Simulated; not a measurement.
A series of calculations on Si2H6F

## 1. Relaxation

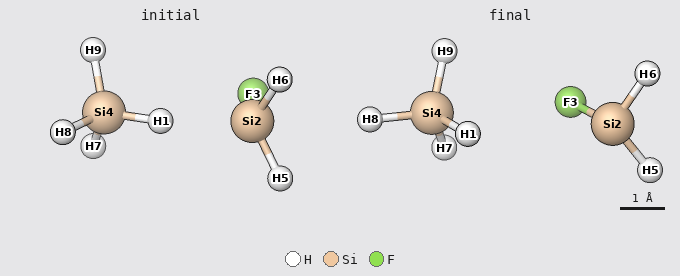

The structure of Si₂H₆F (multiplicity 2) (started from a transition state, displaced along its imaginary mode) before (left) and after (right) a relaxation, at one scale.

A ball-and-stick model, seen at a tilt.

Level of theory: UKS PBE0-D4/def2-TZVP. (force threshold 0.005 eV/Å; at most 200 steps)

Summarise the run.

H1 moves most after the best rigid fit: 1.08 Å. By element the largest moves are H 1.08 Å, F 0.69 Å, Si 0.49 Å. Some distances before and after: H1–Si2 2.127 → 3.412 Å, H1–Si4 1.396 → 1.486 Å, Si4–H7 1.495 → 1.483 Å, Si2–F3 1.595 → 1.606 Å. Bond angles that change, for instance: H5–Si2–H6 115.2° → 111.5°. Over 19 accepted moves (20 points after the start) the energy falls by 0.379 eV. Largest force component: 3 eV/Å at the start, 0.0013 eV/Å at the end. The line search rejected the trial step at point 8 of the run, counted from 0.

## 2. Relaxation

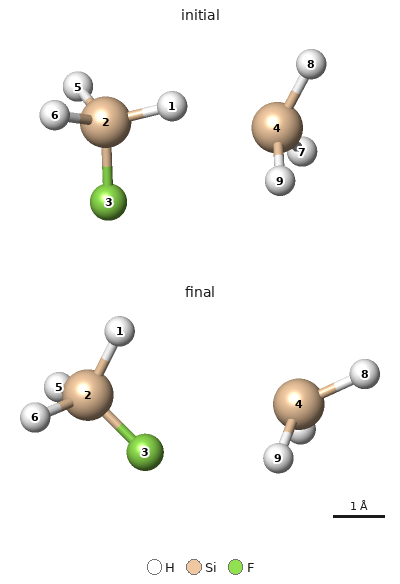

The structure of Si2H6F (multiplicity 2) (started from a transition state, displaced along its imaginary mode) before (top) and after (bottom) a relaxation, at one scale.

The picture is a ball-and-stick view, seen at a tilt.

Computed with UKS PBE0-D4/def2-TZVP. Set-up: force threshold 0.005 eV/Å; at most 200 steps.

> Summarise the run.

After 21 geometry steps the energy has fallen by 42.9 kJ/mol. The largest force component goes from 2.6 to 0.0019 eV/Å. H1 moves most after the best rigid fit: 1.46 Å. By element the largest moves are H 1.46 Å, F 0.94 Å, Si 0.43 Å. Some distances before and after: H1–Si4 2.139 → 3.834 Å, H1–Si2 1.395 → 1.481 Å, Si2–F3 1.623 → 1.603 Å, Si2–H5 1.497 → 1.482 Å. Among the angles between lasting bonds that change: H1–Si2–H6 115.8° → 110.8°, H1–Si2–H5 115.4° → 110.8°, H1–Si2–F3 104.1° → 108.2°. The run took 51 s on 4 threads of Arm Neoverse V1, on a shared host.

## 3. Reaction

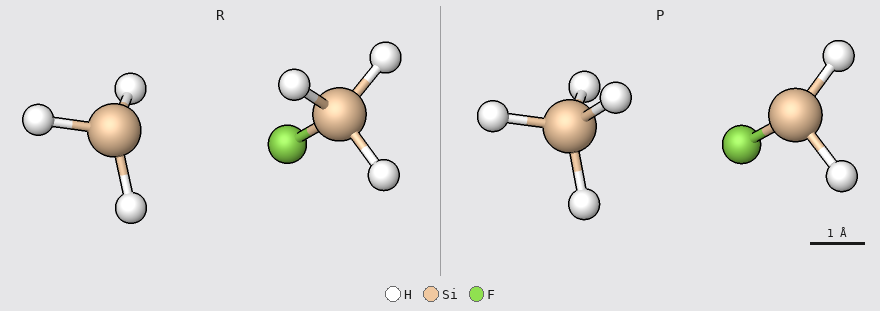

Reactant (R) and product (P) of one elementary step of Si₂H₆F (multiplicity 2). Style: ball-and-stick. Shown at a tilt.

Stationary points at PBE0-D4/def2-TZVP, single-point energies with CCSD(T)/CBS, r2SCAN-D4, B97M-V, r2SCAN0-D4 (def2-TZVPP where no basis is named). The energies are electronic, without zero-point or thermal terms, and both ends are the relaxed geometries reached downhill from the saddle, with any fragments still in contact. CCSD(T)/CBS stands for a frozen-core estimate: MP2 correlation extrapolated from def2-TZVPP and def2-QZVPP, CCSD(T) minus MP2 from the smaller set.

Q: Predict the saddle point between them and the barrier.

A: Counted by bonded pieces, R holds SiH₃ + SiH₃F and P holds SiH₂F + SiH₄. From R over the saddle to P, a bond forms: H–Si (3.83 → 1.77 → 1.49 Å). A bond breaks: H–Si (1.48 → 1.76 → 3.41 Å). The saddle has one imaginary mode, 1018i cm⁻¹. The end R keeps a soft imaginary mode of 38i cm⁻¹, so it isn't quite a minimum. The end P keeps a soft imaginary mode of 43i cm⁻¹, so it isn't quite a minimum. With CCSD(T)/CBS the barrier is 0.59 eV from R and 0.48 eV from P, and P lies 0.11 eV above R.

```
      level  barrier from R (eV)  barrier from P (eV)  P less R (eV)
CCSD(T)/CBS                 0.59                 0.48           0.11
  r2SCAN-D4                 0.36                 0.28           0.08
     B97M-V                 0.26                 0.18           0.09
 r2SCAN0-D4                 0.45                 0.36           0.10
```

Against CCSD(T)/CBS, r2SCAN0-D4 comes closest on the barrier from R (−0.13 eV) and B97M-V misses most (−0.32 eV).

The saddle point in the same view, with dashed sticks for the bonds that form or break:

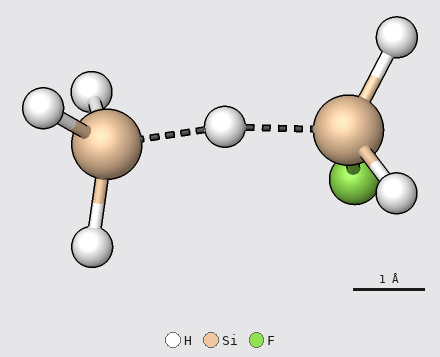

Limits of the set-up: the start holds two separate molecules, 3.2 Å apart at their closest, whose relative position is a soft coordinate.
